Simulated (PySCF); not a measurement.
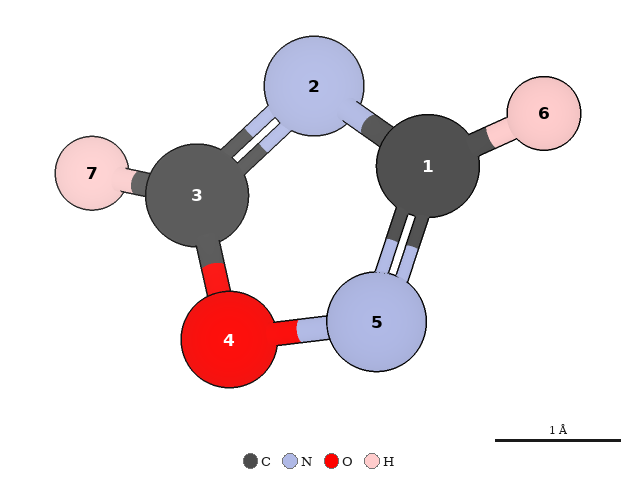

Atoms carry their numbers in the input. Geometry: a frame of a GFN2-xTB molecular-dynamics simulation, not a minimum.

Give the bond lengths.

```tsv
bond	length (Å)	order
C1–N2	1.376	aromatic
C1–N5	1.339	aromatic
C1–H6	1.065	single
N2–C3	1.284	aromatic
C3–O4	1.321	aromatic
C3–H7	1.092	single
O4–N5	1.317	aromatic
```

The PBE0/pcSseg-1 NMR shielding run behind this (7 atoms in its input) took 11 s (wall time) on one thread (processor not recorded).
